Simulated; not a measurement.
C2H2NaO (charge −1): nudged elastic band (part 1 of 2)

System: C2H2NaO, charge −1, SMILES OC=[C-][Na].
Method: RKS LDA/cc-pVDZ.

The run did not end well. It belongs to a series of runs on one base structure; here: band between the two ends.

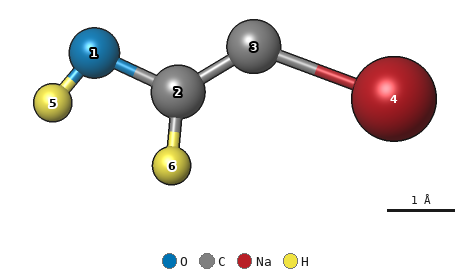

Fig. 1: The input geometry (ball-and-stick view, seen on its broad side; atoms are numbered from 1 in the order of the input). Sticks mark near contacts. Bond lengths as drawn: C–C 1.33 Å, C–H 1.13 Å, C–Na 2.28 Å, C–O 1.41 Å and H–O 0.98 Å.

Outcome:

```json
{"quantity": "outcome", "value": "not converged"}
{"quantity": "highest image above the start (band not converged)", "value": "0.289 eV"}
{"quantity": "highest image above the end", "value": "0.739 eV"}
{"quantity": "hardware", "value": "1 thread of Intel Xeon @ 2.50GHz (Skylake/Cascade Lake), 189 GiB of memory available, shared host"}
{"quantity": "wall time", "value": "15 min"}
{"quantity": "peak memory", "value": "0.15 GiB"}
```

The run did not converge: “NEB band did not converge after 60 iterations: max|band force component| = 8.53e-1 eV/Å (threshold 5.0e-2); raise `neb.max_iterations` in a new run, which can start from the last band evaluated (`neb.initial_path`, with `crystal.atoms` and `neb.final_atoms` set to its first and last images), add images, or start from endpoints closer to local minima …” Its last values aren't those of a finished run.

Input:
```yaml
crystal:
  periodic: [false, false, false]
  atoms:
    - { symbol: O, position_ang: [-0.119446, 1.309682, -0.891279] }
    - { symbol: C, position_ang: [-0.067045, 0.160475, -0.081428] }
    - { symbol: C, position_ang: [0.981068, -0.664441, -0.035938] }
    - { symbol: Na, position_ang: [1.229712, -2.554328, 1.208255] }
    - { symbol: H, position_ang: [-1.002336, 1.699394, -0.705534] }
    - { symbol: H, position_ang: [-1.021964, 0.049207, 0.505915] }
total_charge: -1
basis:
  gaussian: { orbitals: cc-pVDZ }
hamiltonian:
  xc: lda
neb:
  order_check: false
  images: 5
  f_tol: 0.05
  max_iterations: 60
  final_atoms:
    - { symbol: O, position_ang: [0.15997814, 0.43159529, -0.85943436] }
    - { symbol: C, position_ang: [-0.5581511, -0.13787095, 0.32368204] }
    - { symbol: C, position_ang: [-0.11840358, -1.1178848, 1.10001016] }
    - { symbol: Na, position_ang: [1.81342187, -0.93679558, -0.26643745] }
    - { symbol: H, position_ang: [0.26307286, 1.40081165, -0.68638322] }
    - { symbol: H, position_ang: [-1.5599292, 0.36013339, 0.38855383] }
  initial_path:
    images:
      - { positions_ang: [[-0.119446, 1.309682, -0.891279], [-0.067045, 0.160475, -0.081428], [0.981068, -0.664441, -0.035938], [1.229712, -2.554328, 1.208255], [-1.002336, 1.699394, -0.705534], [-1.021964, 0.049207, 0.505915]] }
      - { positions_ang: [[-0.11700409, 1.16471921, -0.95587882], [-0.06266938, 0.19674689, 0.06479657], [0.99411137, -0.55262651, 0.22907952], [1.21584772, -2.58674074, 0.9203937], [-0.98903303, 1.57277812, -0.85333387], [-1.04126359, 0.20511202, 0.59493391]] }
      - { positions_ang: [[-0.11456218, 1.01975643, -1.02047865], [-0.05829375, 0.23301879, 0.21102114], [1.00715474, -0.44081202, 0.49409704], [1.20198343, -2.61915348, 0.63253239], [-0.97573006, 1.44616225, -1.00113374], [-1.06056318, 0.36101704, 0.68395281]] }
      - { positions_ang: [[-0.11212027, 0.87479364, -1.08507847], [-0.05391813, 0.26929068, 0.35724571], [1.02019811, -0.32899752, 0.75911456], [1.18811915, -2.65156622, 0.34467109], [-0.96242709, 1.31954637, -1.14893361], [-1.07986277, 0.51692206, 0.77297172]] }
      - { positions_ang: [[-0.0214208, 0.72706086, -1.00986377], [-0.22199578, 0.13357014, 0.34605782], [0.64066422, -0.59195995, 0.87274643], [1.39655339, -2.07997601, 0.14096824], [-0.55392711, 1.3466348, -0.99475015], [-1.23988492, 0.46465917, 0.64483242]] }
      - { positions_ang: [[0.06927867, 0.57932807, -0.93464907], [-0.39007344, -0.00215041, 0.33486993], [0.26113032, -0.85492238, 0.9863783], [1.60498763, -1.50838579, -0.0627346], [-0.14542712, 1.37372322, -0.84056668], [-1.39990706, 0.41239628, 0.51669313]] }
      - { positions_ang: [[0.15997814, 0.43159529, -0.85943436], [-0.5581511, -0.13787095, 0.32368204], [-0.11840358, -1.1178848, 1.10001016], [1.81342187, -0.93679558, -0.26643745], [0.26307286, 1.40081165, -0.68638322], [-1.5599292, 0.36013339, 0.38855383]] }
```

Launch command:
```bash
dft run input.yaml --threads 1 --pin off --max-ram 2048MiB --backend cpu --events-out ev --progress --plain --runs-dir out
```

The program's output:
```
Engine: dft, x86_64-unknown-linux-gnu
Functional definition: SPW92
  exchange = slater_x
  correlation = pw_c
859 factors; their error is unknown
mean field evaluation 1: about -8496.8443 eV, gradient 6.4e1 eV
mean field evaluation 2: about -8380.6809 eV, gradient 1.1e2 eV
mean field evaluation 4: about -8502.8763 eV, gradient 4.1e1 eV
mean field evaluation 8: about -8509.1262 eV, gradient 8.6e0 eV
mean field evaluation 16: about -8509.4678 eV, gradient 2.0e-1 eV
mean field evaluation 32: about -8508.4534 eV, gradient 3.9e-2 eV
mean field -8509.40577035 eV, -312.7148941781 hartree, gradient 1.3e-5 eV, S^2 0.000000; 2 other end points of the search recorded, 0 dependent functions left out
the calculation of the forces begins
reference -8509.40582174 eV, -312.7148960666 hartree; 17, 17 occupied and 53, 53 virtual orbitals, 859 factors
859 factors; their error is unknown
mean field evaluation 64: about -8508.5415 eV, gradient 5.4e0 eV
mean field -8509.85497269 eV, -312.7314020596 hartree, gradient 1.1e-5 eV, S^2 0.000000; 2 other end points of the search recorded, 0 dependent functions left out
[... from here on the field's lines of each further geometry are left out, up to the last ...]
NEB iter   1: max|band force component| = 1.260e1 eV/Å  barrier→ = 2.2394 eV  barrier← = 2.6886 eV  Δτ_max = 0.2000 Å  (807 SCF iters)
NEB iter   2: max|band force component| = 2.793e0 eV/Å  barrier→ = 0.5341 eV  barrier← = 0.9833 eV  Δτ_max = 0.1666 Å  (300 SCF iters)
NEB iter   3: max|band force component| = 1.414e0 eV/Å  barrier→ = 0.4269 eV  barrier← = 0.8761 eV  Δτ_max = 0.1933 Å  (318 SCF iters)
NEB iter   4: max|band force component| = 1.567e0 eV/Å  barrier→ = 0.3560 eV  barrier← = 0.8052 eV  Δτ_max = 0.0957 Å  (316 SCF iters)
NEB iter   5: max|band force component| = 5.226e-1 eV/Å  barrier→ = 0.3463 eV  barrier← = 0.7955 eV  Δτ_max = 0.0582 Å  (300 SCF iters)
NEB iter   6: max|band force component| = 2.820e-1 eV/Å  barrier→ = 0.3463 eV  barrier← = 0.7955 eV  CI = image 2  Δτ_max = 0.0990 Å  (289 SCF iters)
NEB iter   7: max|band force component| = 7.144e-1 eV/Å  barrier→ = 0.4344 eV  barrier← = 0.8836 eV  CI = image 2  Δτ_max = 0.0503 Å  (280 SCF iters)
NEB iter   8: max|band force component| = 1.253e0 eV/Å  barrier→ = 0.3689 eV  barrier← = 0.8181 eV  CI = image 2  Δτ_max = 0.0505 Å  (289 SCF iters)
NEB iter   9: max|band force component| = 1.286e0 eV/Å  barrier→ = 0.4110 eV  barrier← = 0.8602 eV  CI = image 2  Δτ_max = 0.1032 Å  (242 SCF iters)
NEB iter  10: max|band force component| = 1.284e0 eV/Å  barrier→ = 0.4050 eV  barrier← = 0.8542 eV  CI = image 2  Δτ_max = 0.2000 Å  (239 SCF iters)
NEB iter  11: max|band force component| = 1.240e0 eV/Å  barrier→ = 0.3497 eV  barrier← = 0.7989 eV  CI = image 2  Δτ_max = 0.2000 Å  (266 SCF iters)
NEB iter  12: max|band force component| = 1.559e0 eV/Å  barrier→ = 0.3147 eV  barrier← = 0.7639 eV  CI = image 2  Δτ_max = 0.2000 Å  (269 SCF iters)
NEB iter  13: max|band force component| = 1.522e0 eV/Å  barrier→ = 0.3471 eV  barrier← = 0.7963 eV  CI = image 2  Δτ_max = 0.1942 Å  (255 SCF iters)
NEB iter  14: max|band force component| = 6.976e-1 eV/Å  barrier→ = 0.3035 eV  barrier← = 0.7527 eV  CI = image 2  Δτ_max = 0.2000 Å  (245 SCF iters)
NEB iter  15: max|band force component| = 9.805e-1 eV/Å  barrier→ = 0.2036 eV  barrier← = 0.6528 eV  CI = image 2  Δτ_max = 0.1969 Å  (247 SCF iters)
NEB iter  16: max|band force component| = 6.400e-1 eV/Å  barrier→ = 0.2983 eV  barrier← = 0.7475 eV  CI = image 2  Δτ_max = 0.2000 Å  (251 SCF iters)
NEB iter  17: max|band force component| = 1.355e0 eV/Å  barrier→ = 0.1876 eV  barrier← = 0.6368 eV  CI = image 2  Δτ_max = 0.1967 Å  (247 SCF iters)
NEB iter  18: max|band force component| = 1.020e0 eV/Å  barrier→ = 0.3127 eV  barrier← = 0.7619 eV  CI = image 2  Δτ_max = 0.2000 Å  (252 SCF iters)
NEB iter  19: max|band force component| = 9.035e-1 eV/Å  barrier→ = 0.2102 eV  barrier← = 0.6594 eV  CI = image 2  Δτ_max = 0.1934 Å  (264 SCF iters)
NEB iter  20: max|band force component| = 1.562e0 eV/Å  barrier→ = 0.3743 eV  barrier← = 0.8235 eV  CI = image 2  Δτ_max = 0.1002 Å  (263 SCF iters)
NEB iter  21: max|band force component| = 1.096e0 eV/Å  barrier→ = 0.2760 eV  barrier← = 0.7252 eV  CI = image 2  Δτ_max = 0.1715 Å  (234 SCF iters)
NEB iter  22: max|band force component| = 6.249e-1 eV/Å  barrier→ = 0.2074 eV  barrier← = 0.6566 eV  CI = image 2  Δτ_max = 0.2000 Å  (251 SCF iters)
NEB iter  23: max|band force component| = 8.368e-1 eV/Å  barrier→ = 0.2933 eV  barrier← = 0.7425 eV  CI = image 2  Δτ_max = 0.1700 Å  (246 SCF iters)
NEB iter  24: max|band force component| = 7.630e-1 eV/Å  barrier→ = 0.1961 eV  barrier← = 0.6453 eV  CI = image 2  Δτ_max = 0.1816 Å  (248 SCF iters)
NEB iter  25: max|band force component| = 8.408e-1 eV/Å  barrier→ = 0.2731 eV  barrier← = 0.7223 eV  CI = image 2  Δτ_max = 0.0938 Å  (251 SCF iters)
NEB iter  26: max|band force component| = 7.018e-1 eV/Å  barrier→ = 0.2389 eV  barrier← = 0.6881 eV  CI = image 2  Δτ_max = 0.0951 Å  (246 SCF iters)
NEB iter  27: max|band force component| = 9.673e-1 eV/Å  barrier→ = 0.2949 eV  barrier← = 0.7441 eV  CI = image 2  Δτ_max = 0.0930 Å  (244 SCF iters)
NEB iter  28: max|band force component| = 9.275e-1 eV/Å  barrier→ = 0.2955 eV  barrier← = 0.7447 eV  CI = image 2  Δτ_max = 0.0949 Å  (239 SCF iters)
NEB iter  29: max|band force component| = 9.843e-1 eV/Å  barrier→ = 0.2616 eV  barrier← = 0.7108 eV  CI = image 2  Δτ_max = 0.0930 Å  (241 SCF iters)
NEB iter  30: max|band force component| = 9.343e-1 eV/Å  barrier→ = 0.3031 eV  barrier← = 0.7523 eV  CI = image 2  Δτ_max = 0.0949 Å  (237 SCF iters)
NEB iter  31: max|band force component| = 8.271e-1 eV/Å  barrier→ = 0.2326 eV  barrier← = 0.6818 eV  CI = image 2  Δτ_max = 0.0907 Å  (242 SCF iters)
NEB iter  32: max|band force component| = 7.904e-1 eV/Å  barrier→ = 0.2905 eV  barrier← = 0.7397 eV  CI = image 2  Δτ_max = 0.0949 Å  (240 SCF iters)
NEB iter  33: max|band force component| = 7.612e-1 eV/Å  barrier→ = 0.2231 eV  barrier← = 0.6723 eV  CI = image 2  Δτ_max = 0.0929 Å  (243 SCF iters)
NEB iter  34: max|band force component| = 8.643e-1 eV/Å  barrier→ = 0.2895 eV  barrier← = 0.7387 eV  CI = image 2  Δτ_max = 0.0469 Å  (239 SCF iters)
NEB iter  35: max|band force component| = 6.974e-1 eV/Å  barrier→ = 0.2540 eV  barrier← = 0.7032 eV  CI = image 2  Δτ_max = 0.0472 Å  (243 SCF iters)
NEB iter  36: max|band force component| = 8.005e-1 eV/Å  barrier→ = 0.2897 eV  barrier← = 0.7389 eV  CI = image 2  Δτ_max = 0.0947 Å  (245 SCF iters)
NEB iter  37: max|band force component| = 8.570e-1 eV/Å  barrier→ = 0.2305 eV  barrier← = 0.6797 eV  CI = image 2  Δτ_max = 0.0927 Å  (239 SCF iters)
NEB iter  38: max|band force component| = 7.072e-1 eV/Å  barrier→ = 0.2787 eV  barrier← = 0.7279 eV  CI = image 2  Δτ_max = 0.0900 Å  (241 SCF iters)
NEB iter  39: max|band force component| = 7.032e-1 eV/Å  barrier→ = 0.2945 eV  barrier← = 0.7437 eV  CI = image 2  Δτ_max = 0.0949 Å  (240 SCF iters)
NEB iter  40: max|band force component| = 7.527e-1 eV/Å  barrier→ = 0.2303 eV  barrier← = 0.6795 eV  CI = image 2  Δτ_max = 0.0851 Å  (242 SCF iters)
NEB iter  41: max|band force component| = 8.319e-1 eV/Å  barrier→ = 0.2910 eV  barrier← = 0.7402 eV  CI = image 2  Δτ_max = 0.0429 Å  (239 SCF iters)
NEB iter  42: max|band force component| = 7.863e-1 eV/Å  barrier→ = 0.2564 eV  barrier← = 0.7056 eV  CI = image 2  Δτ_max = 0.0432 Å  (242 SCF iters)
NEB iter  43: max|band force component| = 8.306e-1 eV/Å  barrier→ = 0.2888 eV  barrier← = 0.7380 eV  CI = image 2  Δτ_max = 0.0868 Å  (247 SCF iters)
NEB iter  44: max|band force component| = 6.817e-1 eV/Å  barrier→ = 0.2283 eV  barrier← = 0.6775 eV  CI = image 2  Δτ_max = 0.0846 Å  (244 SCF iters)
NEB iter  45: max|band force component| = 9.842e-1 eV/Å  barrier→ = 0.3026 eV  barrier← = 0.7518 eV  CI = image 2  Δτ_max = 0.0429 Å  (241 SCF iters)
NEB iter  46: max|band force component| = 8.242e-1 eV/Å  barrier→ = 0.2870 eV  barrier← = 0.7362 eV  CI = image 2  Δτ_max = 0.0430 Å  (242 SCF iters)
NEB iter  47: max|band force component| = 8.084e-1 eV/Å  barrier→ = 0.2646 eV  barrier← = 0.7138 eV  CI = image 2  Δτ_max = 0.0428 Å  (247 SCF iters)
NEB iter  48: max|band force component| = 8.433e-1 eV/Å  barrier→ = 0.2887 eV  barrier← = 0.7379 eV  CI = image 2  Δτ_max = 0.0431 Å  (246 SCF iters)
NEB iter  49: max|band force component| = 7.910e-1 eV/Å  barrier→ = 0.2633 eV  barrier← = 0.7125 eV  CI = image 2  Δτ_max = 0.0429 Å  (248 SCF iters)
NEB iter  50: max|band force component| = 8.552e-1 eV/Å  barrier→ = 0.2899 eV  barrier← = 0.7391 eV  CI = image 2  Δτ_max = 0.0431 Å  (246 SCF iters)
NEB iter  51: max|band force component| = 7.797e-1 eV/Å  barrier→ = 0.2625 eV  barrier← = 0.7117 eV  CI = image 2  Δτ_max = 0.0429 Å  (249 SCF iters)
NEB iter  52: max|band force component| = 8.549e-1 eV/Å  barrier→ = 0.2900 eV  barrier← = 0.7392 eV  CI = image 2  Δτ_max = 0.0431 Å  (245 SCF iters)
NEB iter  53: max|band force component| = 7.732e-1 eV/Å  barrier→ = 0.2623 eV  barrier← = 0.7115 eV  CI = image 2  Δτ_max = 0.0429 Å  (248 SCF iters)
NEB iter  54: max|band force component| = 8.499e-1 eV/Å  barrier→ = 0.2900 eV  barrier← = 0.7392 eV  CI = image 2  Δτ_max = 0.0431 Å  (247 SCF iters)
NEB iter  55: max|band force component| = 7.779e-1 eV/Å  barrier→ = 0.2624 eV  barrier← = 0.7116 eV  CI = image 2  Δτ_max = 0.0429 Å  (249 SCF iters)
NEB iter  56: max|band force component| = 8.467e-1 eV/Å  barrier→ = 0.2894 eV  barrier← = 0.7386 eV  CI = image 2  Δτ_max = 0.0431 Å  (245 SCF iters)
NEB iter  57: max|band force component| = 7.800e-1 eV/Å  barrier→ = 0.2623 eV  barrier← = 0.7115 eV  CI = image 2  Δτ_max = 0.0429 Å  (249 SCF iters)
NEB iter  58: max|band force component| = 8.513e-1 eV/Å  barrier→ = 0.2890 eV  barrier← = 0.7382 eV  CI = image 2  Δτ_max = 0.0431 Å  (245 SCF iters)
```
